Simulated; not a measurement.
# Te2W monolayer (2H) under biaxial strain in the plane of the sheet, part 2 of 3

Aim: how do the optical modes of Te2W monolayer (2H) shift and split under this strain?

DFT PBEsol, scalar-relativistic, plane waves, PAW; PAW set soft_1.

So far: The starting structure; Relaxation.

## Step 3: Tight relaxation

Phonons need small forces and stress, so the relaxation is finished with tight tolerances on 9×9×1 k points.

input.yaml reads:

```yaml
crystal:
  lattice:
    - [3.4953824716, 0.0, 0.0]
    - [-1.7476912358, 3.0270900164, 0.0]
    - [0.0, 0.0, 31.0]
  atoms:
    - { symbol: W, position: [0.3333333333, 0.6666666667, 0.3225806452] }
    - { symbol: Te, position: [0.6666666667, 0.3333333333, 0.3809922086] }
    - { symbol: Te, position: [0.6666666667, 0.3333333333, 0.2641690817] }
  periodic: [true, true, false]
kpoints:
  mp_grid: { grid: [9, 9, 1] }
hamiltonian:
  xc: pbesol
  pseudopotentials: { kind: paw, paw: { folder: soft_1 }, xc_functional: pbe }
scf:
  occupations: { method: fixed }
output:
  forces: true
  stress: true
  eigenvalues: true
  write_density: true
  write_potential: true
  elf: true
  volumetric_format: npy
relax:
  adjacent_minimum: "off"
  f_tol: 0.001
  max_steps: 60
  cell: { stress_2d_tol: 0.002 }
```

Launch:

```sh
> dft run input.yaml --threads 4 --pin off --max-ram 16384MiB --backend cpu --events-out ev --progress --plain --runs-dir out
```

Numbers of over 12 decimals in the logs are rounded to 6 here.

What it wrote:

```text
[...]
Crystal: 3 atoms, lattice volume = 328.006 Å³
Basis set: ecut = 420 eV, 6373 PW (Γ), exchange–correlation on 48×48×432 points (8 copies of the dense FFT grid, shifted against one another)
Bands: 28, of which v1, the nominal top of the filled ones, is band 23 counted from 1 (22 counted from 0)
Symmetry: 12 space group operations
[...]
k-points: 12 of 81 (time reversal used)
[...]
° read free of the cell's end (the report's vacuum.weakly_bound_levels)
--- Relaxed structure (3 steps of the walk, 3 accepted, 1 SCFs on fresh bases) ---
[...]
cell:  # Å, volume = 327.9833 Å³
    - [3.495262, 0, 0]
    - [-1.747631, 3.026985, 0]
    - [0, 0, 31.0]
  atoms:
    - { symbol: W, position: [0.333333, 0.666667, 0.322581] }
    - { symbol: Te, position: [0.666667, 0.333333, 0.380994] }
    - { symbol: Te, position: [0.666667, 0.333333, 0.264167] }
[key lines of the parts left out:]
SCF converged after 10 iterations
Free energy (F): -24060.970579 eV
Fermi energy:    -4.746128 eV
P = ½ c Tr σ = 0.0000 N/m
```

Elapsed: 15 s, on 4 threads of Arm Neoverse V2, shared host; peak memory 0.62 GiB; 57 s of CPU time.

Little changed from the start: no atom moved by 0.005 Å and no cell edge by 0.1 %.

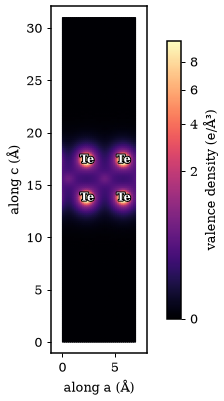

Valence density in the ac plane at fractional y = 0.333, with atoms of Te within 0.2 Å of it. It is the smooth field of the valence electrons, not physical close to the nuclei. The colour scale is stretched toward low values.

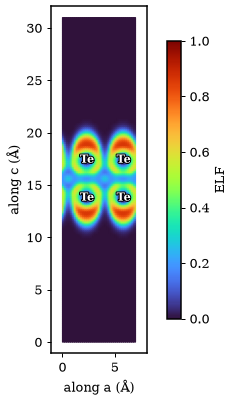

ELF in the ac plane at fractional y = 0.333, with atoms of Te within 0.2 Å of it. It is the smooth field of the valence electrons, not physical close to the nuclei.

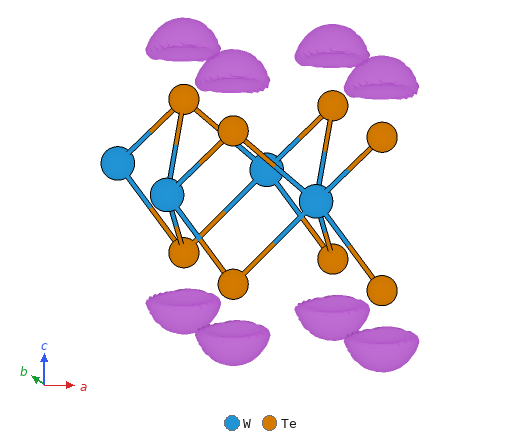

Surface of ELF = 0.78. 2×2×1 cells are drawn.

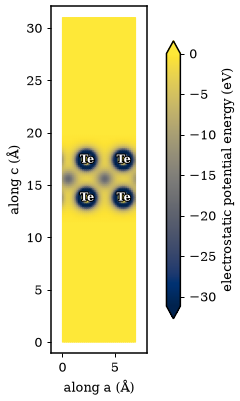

Electrostatic potential energy in the ac plane at fractional y = 0.333, with atoms of Te within 0.2 Å of it. With pseudopotentials it is smooth inside the atoms' cores, unlike the true potential.

The largest force component left is 0.0091 meV/Å, within the tolerances set.

## Step 4: Modes at rest

The force constants come from the linear response of the density to a displacement.

The modes at rest are the reference of the series.

input.yaml, the sections that differ from step 3:

```yaml
crystal:
  lattice:
    - [3.4952615932, 0.0, 0.0]
    - [-1.7476307966, 3.0269853326, 0.0]
    - [0.0, 0.0, 31.0]
  atoms:
    - { symbol: W, position: [0.3333333333, 0.6666666667, 0.3225806452] }
    - { symbol: Te, position: [0.6666666667, 0.3333333333, 0.3809943546] }
    - { symbol: Te, position: [0.6666666667, 0.3333333333, 0.2641669358] }
  periodic: [true, true, false]
output:
  eigenvalues: true
phonons:
  method: dfpt
# kpoints, hamiltonian, scf: as in step 3
# relax: removed
```

What it wrote:

```text
Warning: crystal.symmetry: narrowed to the stabiliser of the run's FFT grids — unitary ops 12 → 6. A phonons.method: dfpt run fills in the rows of the dynamical matrix that it does not solve by its symmetry operations, which is exact only for operations that map its FFT grids onto themselves: filled in by any other, the frequencies could depend on the order in which like atoms are typed, or, by more than the grids' own error, on where the crystal sits among the grids' points. Excluded: 6 operations. The run can therefore solve more perturbations, solve them on more k-points, or both, and cost more. [rest of the remark cut]
[...]
Crystal: 3 atoms, lattice volume = 327.983 Å³
Basis set: ecut = 420 eV, 6373 PW (Γ), exchange–correlation on 48×48×432 points (8 copies of the dense FFT grid, shifted against one another)
Bands: 28, of which v1, the nominal top of the filled ones, is band 23 counted from 1 (22 counted from 0)
Symmetry: 12 space group operations
k-points: 25 of 81 (irreducible under 2 space group operations, time reversal used)
[...]
SCF iter   1: F=—  HF=-24061.469732 eV  |F-HF|=—  |Δ(HF+E_count)|=         —  Δρ=1.45e-2  dr2=2.77e0  ethr=3.10e-3  ⟨swp⟩=7.2  Hψ=3618  notcnv=0  defer=69
[...]
SCF iter  12: F=-24060.970579 eV  HF=-24060.970579 eV  |F-HF|=5.46e-11  |Δ(HF+E_count)|=  1.24e-10  Δρ=4.93e-8  dr2=1.01e-11  ethr=1.00e-12  ⟨swp⟩=28.1  Hψ=7905  notcnv=0
SCF 1 converged in 12 iterations: F = -24060.970579 eV  dr2 = 1.01e-11
[...]
DFPT response loops at Γ: preconditioner auto → none (the input reference at scf.mixing.eps_inf says where Resta's filter doesn't serve); β = 0.50; Broyden in place of MSR1
SCF converged after 12 iterations
Free energy (F): -24060.970579 eV
[...]
Internal energy: -24060.970579 eV  (E = F + TS)
E sigma→0 (E₀):  -24060.970579 eV
Fermi energy:    -4.746129 eV
[...]
--- Band table (eV; the first three rows and the last of 25) ---
  k-point 0: bands = [... 19 lower, -6.5362, -5.5870, -5.5870, -5.3713, -1.4818 (-1.4818°), -1.4818 (-1.4818°), -1.1913, -1.1913, ... 1 higher]
  k-point 1: bands = [... 19 lower, -6.3796, -5.8465, -5.6206, -5.3823, -2.1388, -2.0548, -1.5550 (-1.5550°), -1.2827, ... 1 higher]
  k-point 2: bands = [... 19 lower, -6.3901, -6.0461, -5.9659, -5.6049, -3.0571, -2.3164, -2.2323, -0.9367, ... 1 higher]
  k-point 24: bands = [... 19 lower, -7.8395, -7.3161, -6.1752, -5.2101, -3.3038, -2.6536, -2.4127, -0.7678, ... 1 higher]
  ° read free of the cell's end (the report's vacuum.weakly_bound_levels)
--- Phonons (Γ-DFPT): 6 representative perturbations + reference, on 25 of 81 k-points (Σ response iterations 24) ---
  ASR residual: 1.686e-4 → 0.000e0 eV/Å²; symmetrization residual: 3.607e-5 eV/Å²
  The last average, over the group as it would stand without the narrowing to the FFT grids, took up to 1.425e-5 eV/Å² of the zone centre's force constants
  ASR residual per site (eV/Å²): 1.69e-4 3.07e-5 9.59e-6
  Γ frequencies (cm⁻¹): 0.00 0.00 0.00 122.05 122.05 178.86 198.26 198.26 247.33
  non-analytic LO–TO correction: not included (Born effective charges unavailable; polar crystals: no LO–TO splitting at Γ)
```

Elapsed: 44 s, on 4 threads; peak memory 1.2 GiB; 2.8 min of CPU time.

Numbers from this step:

* sum-rule residual before enforcement: 1.69e-4 eV/Å²
* point group: -6m2
* highest optical mode at the zone centre (no LO-TO term): 247.3 cm⁻¹
* lowest optical zone-centre mode: 122.0 cm⁻¹

Without the LO-TO term. Patterns of degenerate modes are one choice out of their space. The modes at Γ (shares of kinetic energy by element, %):

```
mode  frequency (cm⁻¹)  symmetry  W %  Te %
   1               0.0  acoustic   42    58
   2               0.0  acoustic   42    58
   3               0.0  acoustic   42    58
   4             122.0       E''    0   100
   5             122.0       E''    0   100
   6             178.9       A1'    0   100
   7             198.3        E'   58    42
   8             198.3        E'   58    42
   9             247.3      A2''   58    42
```

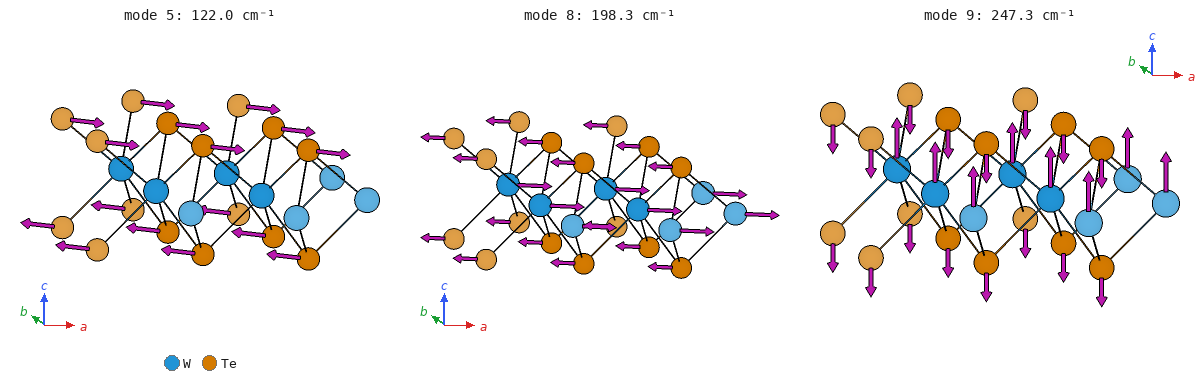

Displacement patterns of modes 5, 8 and 9 at Γ; arrows are exaggerated. 2×2×1 cells are drawn. Some periodic images of atoms are drawn too.

Before it was imposed, the acoustic sum rule was missed by 1.7e-4 eV/Å². Small misses are needed for a sound result but don't prove that mesh and cutoff are converged. The lowest optical mode is real, 122 cm⁻¹.

## Step 5: Relaxation of a member: biaxial strain of +5 % in the plane of the sheet

The cell takes a biaxial strain of +5 % in the plane of the sheet. The cell is held, and the atoms relax in it.

input.yaml, the sections that differ from step 4:

```yaml
crystal:
  lattice:
    - [3.6700246727, 0.0, 0.0]
    - [-1.8350123364, 3.1783345991, 0.0]
    - [0.0, 0.0, 31.0]
  atoms:
    - { symbol: W, position: [0.3333333333, 0.6666666667, 0.3225806452] }
    - { symbol: Te, position: [0.6666666667, 0.3333333333, 0.3792427984] }
    - { symbol: Te, position: [0.6666666667, 0.3333333333, 0.265918492] }
  periodic: [true, true, false]
scf:
  occupations: { method: gaussian, width: 0.02 }
output:
  forces: true
  stress: true
  eigenvalues: true
relax:
  adjacent_minimum: "off"
  f_tol: 0.001
  max_steps: 60
# kpoints, hamiltonian: as in step 4
# phonons: removed
```

What it wrote:

```text
[...]
--- Relaxed structure (5 steps of the walk, 4 accepted, 0 SCFs on fresh bases) ---
  F+E_penalty+E_count = -24060.80160236 eV   max|allowed force component| = 1.187e-4 eV/Å
  cell:  # Å, volume = 361.6016 Å³
    - [3.670025, 2.8867510405794724e-11, 0.0]
    - [-1.835012, 3.178335, 0.0]
    - [0.0, 0.0, 31.0]
  atoms:
    - { symbol: W, position: [0.333333, 0.666667, 0.3225806452] }
    - { symbol: Te, position: [0.666667, 0.333333, 0.378839] }
    - { symbol: Te, position: [0.666667, 0.333333, 0.266322] }
[key lines of the parts left out:]
SCF converged after 3 iterations
Free energy (F): -24060.801602 eV
Fermi energy:    -4.594287 eV
P = ½ c Tr σ = -4.6624 N/m
```

Run time: 18 s. Hardware: 4 threads; peak memory 0.66 GiB.

Step by step:

| step | energy less that of the first step (eV) | largest force component (eV/Å) |
| --- | --- | --- |
| 1 | 0.0000 | 0.1830 |
| 2 | 0.0206 | 0.6046 |
| 3 | -0.0023 | 0.0122 |
| 4 | -0.0023 | 0.0001 |
| 5 | -0.0023 | 0.0001 |

Relaxation step 2 was tried and not accepted.

Forces are held to the 12 operations that the run works with; a distortion that breaks them can't arise in this run.

The atoms that moved most (Å):

```csv
atom,dx,dy,dz,length
Te2,0.000,0.000,-0.013,0.013
Te3,0.000,0.000,0.013,0.013
```

The relaxed structure:

```
W Te
1.0
     3.67002    0.00000    0.00000
    -1.83501    3.17833    0.00000
     0.00000    0.00000   31.00000
W Te
1 2
Direct
  0.33333 0.66667 0.32258
  0.66667 0.33333 0.37884
  0.66667 0.33333 0.26632
```

This step gave:

- gap on the k-mesh: 0.7410 eV
- area per atom: 3.888 Å²

The largest force component left is 0.12 meV/Å.

## Step 6: Zone-centre modes of the member: biaxial strain of +5 % in the plane of the sheet

The zone-centre modes follow for biaxial strain of +5 % in the plane of the sheet.

input.yaml, the sections that differ from step 5:

```yaml
crystal:
  lattice:
    - [3.6700246727, 0.0, 0.0]
    - [-1.8350123364, 3.1783345991, 0.0]
    - [0.0, 0.0, 31.0]
  atoms:
    - { symbol: W, position: [0.3333333333, 0.6666666667, 0.3225806452] }
    - { symbol: Te, position: [0.6666666667, 0.3333333333, 0.3788389638] }
    - { symbol: Te, position: [0.6666666667, 0.3333333333, 0.2663223266] }
  periodic: [true, true, false]
scf:
  occupations: { method: fixed }
output:
  eigenvalues: true
phonons:
  method: dfpt
# kpoints, hamiltonian: as in step 5
# relax: removed
```

What it wrote:

```text
[...]
Crystal: 3 atoms, lattice volume = 361.602 Å³
Basis set: ecut = 420 eV, 7039 PW (Γ), exchange–correlation on 50×50×432 points (8 copies of the dense FFT grid, shifted against one another)
Bands: 28, of which v1, the nominal top of the filled ones, is band 23 counted from 1 (22 counted from 0)
Symmetry: 12 space group operations
k-points: 25 of 81 (irreducible under 2 space group operations, time reversal used)
[...]
SCF iter   1: F=—  HF=-24061.147441 eV  |F-HF|=—  |Δ(HF+E_count)|=         —  Δρ=1.33e-2  dr2=1.63e0  ethr=3.10e-3  ⟨swp⟩=7.5  Hψ=3645  notcnv=0  defer=71
[...]
SCF iter  12: F=-24060.801602 eV  HF=-24060.801602 eV  |F-HF|=9.09e-11  |Δ(HF+E_count)|=  4.73e-11  Δρ=2.79e-8  dr2=2.10e-12  ethr=1.00e-12  ⟨swp⟩=26.9  Hψ=7233  notcnv=0
SCF 1 converged in 12 iterations: F = -24060.801602 eV  dr2 = 2.10e-12
[...]
SCF converged after 12 iterations
Free energy (F): -24060.801602 eV
[...]
Internal energy: -24060.801602 eV  (E = F + TS)
E sigma→0 (E₀):  -24060.801602 eV
Fermi energy:    -4.964826 eV
[...]
--- Band table (eV; the first three rows and the last of 25) ---
  k-point 0: bands = [... 19 lower, -6.3758, -6.0538, -6.0538, -5.0634, -2.1168, -2.1168, -1.7881, -1.7881, ... 1 higher]
  k-point 1: bands = [... 19 lower, -6.8639, -6.2790, -5.7963, -5.1483, -2.5558, -2.4773, -2.0946, -1.8986, ... 1 higher]
  k-point 2: bands = [... 19 lower, -6.7526, -6.5470, -5.9250, -5.5129, -3.1110, -2.6999, -2.6705, -1.4773, ... 1 higher]
  k-point 24: bands = [... 19 lower, -7.7295, -7.3849, -6.0741, -5.4752, -3.4377, -3.2848, -2.5534, -1.0724, ... 1 higher]
[...]
ASR residual: 1.340e-4 → 0.000e0 eV/Å²; symmetrization residual: 7.782e-5 eV/Å²
[...]
ASR residual per site (eV/Å²): 1.34e-4 2.24e-5 3.33e-5
  Γ frequencies (cm⁻¹): 0.00 0.00 0.00 118.45 118.45 177.93 190.41 190.41 236.38
[...]
```

Wall time 55 s (4 threads); peak memory 1.3 GiB.

This step gave:

| Quantity | Value |
| --- | --- |
| sum-rule residual before enforcement | 1.34e-4 eV/Å² |
| highest optical mode at the zone centre (no LO-TO term) | 236.4 cm⁻¹ |
| lowest optical zone-centre mode | 118.5 cm⁻¹ |

Without the LO-TO term. Patterns of degenerate modes are one choice out of their space. Modes at Γ, with each element's share of the kinetic energy:

```csv
mode,frequency (cm⁻¹),symmetry,W %,Te %
1,0.0,acoustic,42,58
2,0.0,acoustic,42,58
3,0.0,acoustic,42,58
4,118.5,E'',0,100
5,118.5,E'',0,100
6,177.9,A1',0,100
7,190.4,E',58,42
8,190.4,E',58,42
9,236.4,A2'',58,42
```

The lowest optical mode is real, 118 cm⁻¹, and the highest lies at 236.4 cm⁻¹.

For the highest optical mode at the zone centre (no LO-TO term), step 4 gave 247 cm⁻¹; this run, with strain 5 %, gives 236 cm⁻¹ (-4 %).

(Continued in part 3 of 3.)

[Logs are printed without paths, hosts, clocks, repeated set-up lines and the standing remarks that a program may print on its own settings, such as how far it seeks lower states.]

[Hosts, paths, dates, database ids (printed as entryN), source tags and the programs' standing remarks are cut or masked in the printed files.]
